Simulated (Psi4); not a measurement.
**PBE0/def2-SVP (core potential) run of Sb2H4**

What is the vertical singlet–triplet gap of Sb2H4 at PBE0/def2-SVP (core potential)? 

The calculation is run with Psi4 1.11.

### 1 The system as given

Sb2H4: 6 atoms, total charge 0, spin state singlet. The shape comes from GFN2-xTB, which is rough for such elements, and wasn't checked as a minimum.

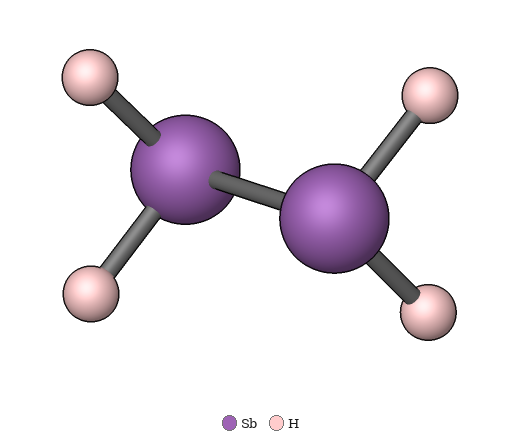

The structure, seen from a chosen angle (antimony purple, hydrogen pink).

### 2 Energy and gradient at PBE0/def2-SVP (core potential)

The input, h4sb2.xyz:

```xyz
6
H4Sb2
Sb     0.342520    -0.714290     1.130240
Sb    -0.331940     0.717660    -1.128840
H      1.807650    -1.148340     0.392500
H     -0.331070    -2.100670     0.424960
H      0.320110     2.112090    -0.415160
H     -1.807270     1.133560    -0.403710
```

The input, calc.py:

```python
import psi4

psi4.set_memory(1600000000)
psi4.set_num_threads(1)
psi4.set_output_file('run.log', False)

with open('h4sb2.xyz') as f:
    atoms = ''.join(f.readlines()[2:])
m = psi4.geometry('0 1\n' + atoms + 'symmetry c1')

psi4.set_options({
    'puream': True,
    'e_convergence': 1e-09,
    'd_convergence': 1e-08,
    'scf_type': 'pk',
    'dft_radial_points': 99,
    'dft_spherical_points': 590,
})

e_tot = psi4.gradient("pbe0/def2-SVP", molecule=m)
print('gradient / Eh bohr^-1')
print(e_tot.np.round(6))
```

Run with:

```sh
$ python calc.py
```

run.log:

```text
[...]
    !!!  WARNING: ECP capability is in beta. Please check occupations closely.  !!!
[...]
  Running in c1 symmetry.
[...]
  Nuclear repulsion =  146.287533675235437
[...]
  Multiplicity = 1
[...]
  Nalpha       = 25
  Nbeta        = 25
[...]
    Number of basis functions: 72
[...]
   @RKS iter   1:  -482.74062207784766   -3.17148e+00   6.69755e-03 ADIIS/DIIS
[...]
   @RKS iter  10:  -482.89106964105343   -2.27374e-12   8.34631e-09 DIIS
[...]
    Orbital Energies [Eh]
    ---------------------
    Doubly Occupied:
       1A     -5.759318     2A     -5.759284     3A     -3.978797
       4A     -3.978757     5A     -3.978747     6A     -3.978479
       7A     -3.974094     8A     -3.974046     9A     -1.321069
      10A     -1.318146    11A     -1.317216    12A     -1.315685
      13A     -1.315113    14A     -1.313289    15A     -1.313189
      16A     -1.312038    17A     -1.310100    18A     -1.309762
      19A     -0.623404    20A     -0.548518    21A     -0.366472
      22A     -0.334360    23A     -0.314634    24A     -0.303763
      25A     -0.246304
[...]
  @RKS Final Energy:  -482.89106964105343
   => Energetics <=
    Nuclear Repulsion Energy =            146.2875336752354372
    One-Electron Energy =               -1134.3928935366946007
    Two-Electron Energy =                 535.9267281708786186
    DFT Exchange-Correlation Energy =     -30.7124379504728253
    Empirical Dispersion Energy =           0.0000000000000000
    VV10 Nonlocal Energy =                  0.0000000000000000
    Total Energy =                       -482.8910696410533774
[...]
 Multipole Moments:
 ------------------------------------------------------------------------------------
     Multipole            Electronic (a.u.)      Nuclear  (a.u.)        Total (a.u.)
 ------------------------------------------------------------------------------------
 L = 1.  Multiply by 2.5417464519 to convert [e a0] to [Debye]
 Dipole X            :          0.0473356           -0.0476854           -0.0003498
 Dipole Y            :          0.0141663           -0.0151740           -0.0010077
 Dipole Z            :          0.0071562           -0.0063250            0.0008312
 Magnitude           :                                                    0.0013523
[...]
  -Total Gradient:
     Atom            X                  Y                   Z
    ------   -----------------  -----------------  -----------------
       1       -0.001803569551     0.002840236033    -0.012421937875
       2        0.001263765173    -0.003250881087     0.012407091341
       3       -0.007273374981     0.000523203075     0.000841951607
       4        0.004685532196     0.006226284556     0.000874902849
       5       -0.004423918150    -0.005862571526    -0.000694862114
       6        0.007551297869    -0.000476344105    -0.001007217202
[...]
```

The script printed:

```text
gradient / Eh bohr^-1
[[-0.001804  0.00284  -0.012422]
 [ 0.001264 -0.003251  0.012407]
 [-0.007273  0.000523  0.000842]
 [ 0.004686  0.006226  0.000875]
 [-0.004424 -0.005863 -0.000695]
 [ 0.007551 -0.000476 -0.001007]]
```

It took 11 s on 1 thread of Intel Xeon 6975P-C (Granite Rapids), shared host; peak memory 0.85 GiB.

### 3 The triplet at the same level

The input, h4sb2.json:

```json
{
  "schema_name": "qcschema_input",
  "schema_version": 1,
  "molecule": {
    "schema_name": "qcschema_molecule",
    "schema_version": 2,
    "symbols": ["Sb", "Sb", "H", "H", "H", "H"],
    "geometry": [0.64726899, -1.34981247, 2.13584406, -0.62727569, 1.35618085, -2.13319844, 3.41596343, -2.1700481, 0.7417175, -0.62563163, -3.96969098, 0.80305801, 0.60492023, 3.99127165, -0.7845387, -3.41524533, 2.14211795, -0.76290133],
    "molecular_charge": 0,
    "molecular_multiplicity": 3,
    "fix_symmetry": "c1",
    "fix_com": true,
    "fix_orientation": true
  },
  "driver": "gradient",
  "model": {
    "method": "pbe0",
    "basis": "def2-SVP"
  },
  "keywords": {
    "reference": "uks",
    "puream": true,
    "e_convergence": 1e-09,
    "d_convergence": 1e-08,
    "scf_type": "pk",
    "dft_radial_points": 99,
    "dft_spherical_points": 590,
    "maxiter": 200,
    "scf_properties": ["LOWDIN_CHARGES", "MAYER_INDICES", "MULLIKEN_CHARGES"]
  }
}
```

Run with:

```sh
$ psi4 --qcschema h4sb2.json -n 1 --memory 1600MB
```

stdout, shortened:

```text
[...]
  Running in c1 symmetry.
[...]
  Nuclear repulsion =  146.287533655123042
[...]
  Multiplicity = 3
[...]
  Nalpha       = 26
  Nbeta        = 24
[...]
    Number of basis functions: 72
[...]
   @UKS iter   1:  -482.59689026346405   -3.00491e+00   6.65850e-03 ADIIS/DIIS
[...]
   @UKS iter  13:  -482.75354684711209   -1.76215e-12   3.88732e-09 DIIS
[...]
   @S^2 Observed:                2.005229053E+00
[...]
  @UKS Final Energy:  -482.75354684711209
   => Energetics <=
    Nuclear Repulsion Energy =            146.2875336551230419
    One-Electron Energy =               -1133.8158333893043164
    Two-Electron Energy =                 535.4878997085489800
    DFT Exchange-Correlation Energy =     -30.7131468214798318
    Empirical Dispersion Energy =           0.0000000000000000
    VV10 Nonlocal Energy =                  0.0000000000000000
    Total Energy =                       -482.7535468471120907
[...]
 Multipole Moments:
 ------------------------------------------------------------------------------------
     Multipole            Electronic (a.u.)      Nuclear  (a.u.)        Total (a.u.)
 ------------------------------------------------------------------------------------
 L = 1.  Multiply by 2.5417464519 to convert [e a0] to [Debye]
 Dipole X            :         -0.4392788            0.4398526            0.0005738
 Dipole Y            :         -0.1392865            0.1401233            0.0008368
 Dipole Z            :         -0.0590043            0.0581847           -0.0008196
 Magnitude           :                                                    0.0013043
[...]
  Mulliken Charges: (a.u.)
   Center  Symbol    Alpha    Beta     Spin     Total
       1    SB    12.00085 10.93303  1.06782  0.06612
       2    SB    12.00084 10.93262  1.06822  0.06653
       3     H     0.49966  0.53344 -0.03378 -0.03310
[...]
  -Total Gradient:
     Atom            X                  Y                   Z
    ------   -----------------  -----------------  -----------------
       1       -0.018722683553     0.039222774858    -0.050516818207
       2        0.018296063991    -0.039557660259     0.050439142964
       3       -0.006983185855    -0.001379238567    -0.003006158328
       4        0.005811706009     0.004671235575    -0.002901049943
       5       -0.005600590275    -0.004336399214     0.003133645512
       6        0.007198422984     0.001379213430     0.002851166432
[...]
```

The result, in JSON:

```text
{
 "driver": "gradient",
 "model": {
  "method": "pbe0",
  "basis": "def2-SVP"
 },
 "success": true,
 "return_result": [-0.018722683552584884, 0.03922277485801451, -0.0505168182070979, 0.018296063990564083, -0.039557660259002536, 0.05043914296392488, -0.006983185854908688, -0.0013792385672986643, -0.003006158328489064, 0.005811706009076219, 0.004671235574726748, -0.0029010499432017486, -0.005600590274913386, -0.004336399213774683, 0.0031336455119786097, 0.007198422984391592, 0.0013792134297471483, 0.0028511664317022248],
 "properties": {
  "calcinfo_nbasis": 72,
  "calcinfo_nmo": 72,
  "calcinfo_nalpha": 26,
  "calcinfo_nbeta": 24,
  "calcinfo_natom": 6,
  "nuclear_repulsion_energy": 146.28753365512304,
  "return_energy": -482.7535468471121,
  "return_gradient": [-0.018722683552584884, 0.03922277485801451, -0.0505168182070979, 0.018296063990564083, -0.039557660259002536, 0.05043914296392488, -0.006983185854908688, -0.0013792385672986643, -0.003006158328489064, 0.005811706009076219, 0.004671235574726748, -0.0029010499432017486, -0.005600590274913386, -0.004336399213774683, 0.0031336455119786097, 0.007198422984391592, 0.0013792134297471483, 0.0028511664317022248],
  "scf_one_electron_energy": -1133.8158333893043,
  "scf_two_electron_energy": 535.487899708549,
  "scf_xc_energy": -30.71314682147983,
  "scf_dipole_moment": [0.0005737915135449745, 0.0008367896467926794, -0.0008196010441120505],
  "scf_total_energy": -482.7535468471121,
  "scf_total_gradient": [-0.018722683552584884, 0.03922277485801451, -0.0505168182070979, 0.018296063990564083, -0.039557660259002536, 0.05043914296392488, -0.006983185854908688, -0.0013792385672986643, -0.003006158328489064, 0.005811706009076219, 0.004671235574726748, -0.0029010499432017486, -0.005600590274913386, -0.004336399213774683, 0.0031336455119786097, 0.007198422984391592, 0.0013792134297471483, 0.0028511664317022248],
  "scf_iterations": 13
 }
}
```

Wall time 17 s (1 thread of Intel Xeon 6975P-C (Granite Rapids), shared host); peak memory 0.86 GiB.

### 4 Results

At PBE0/def2-SVP (core potential):

| quantity | value |
| --- | --- |
| singlet: total energy | -482.89107 Eh |
| singlet: dipole moment | 0.00 D |
| singlet: HOMO energy | -6.70 eV |
| singlet: LUMO energy | -0.90 eV |
| singlet: HOMO–LUMO gap | 5.80 eV |
| singlet: largest force on an atom | 0.663 eV/Å |
| triplet: total energy | -482.75355 Eh |
| triplet: dipole moment | 0.00 D |
| triplet: HOMO energy (highest over α and β) | -3.09 eV |
| triplet: ⟨S²⟩ | 2.005 |
| triplet: largest force on an atom | 3.428 eV/Å |
| vertical energy of the triplet above the singlet | 3.742 eV |

What this shows: At this shape the triplet lies 3.74 eV (86 kcal/mol) above the singlet. The largest force (singlet) is 0.66 eV/Å: the shape isn't a stationary point for this species at this level.
